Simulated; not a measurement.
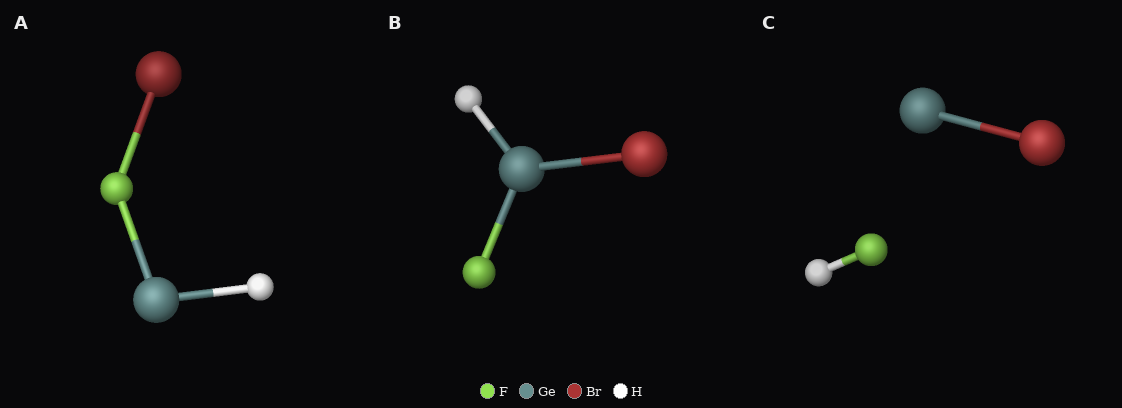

3 stationary structures of one formula. State: charge +1, singlet. Geometries: PBE-D4/def2-SVP. Electronic energies: PBE-D4/def2-SVP, without zero-point energy. No frequency run is at hand to confirm each as a minimum.

Question: Rank them by energy, lowest first.

Answer: C is lowest (Cs); B lies 17.2 kcal/mol above it (Cs), A lies 91.3 kcal/mol above it.

Cost: 3 timed runs behind this (inputs of 4 atoms) took 10 to 14 s of wall time each, on 2 threads of Arm Neoverse V1. The hosts were shared, and the program was a development build.
